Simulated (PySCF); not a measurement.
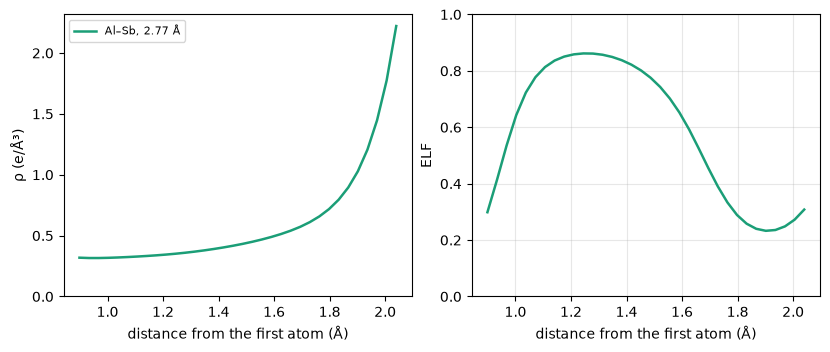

*AlSb (triplet). Electron density and ELF along straight lines between neighbouring atoms. The curves leave out the atomic cores.*

Core potentials replace the inner electrons of Sb.

These are results of PBE0/cc-pVDZ(-PP), non-relativistic Hamiltonian with scalar-relativistic core potentials where named, at a bond length of 2.766 Å (PySCF 2.14.0), not measurements.

```yaml
atoms:
  - { symbol: Al, position_ang: [0.0000, 0.0000, -2.2613] }
  - { symbol: Sb, position_ang: [0.0000, 0.0000, 0.5047] }
```

Question: What kind of bonding do the profiles show?

Answer: Al–Sb (2.77 Å): ρ at the midpoint is about 0.39 e/Å³, with its minimum of 0.32 e/Å³ about 1.0 Å from Al; the ELF peaks at about 0.85 between the atoms (localised, covalent bonding).
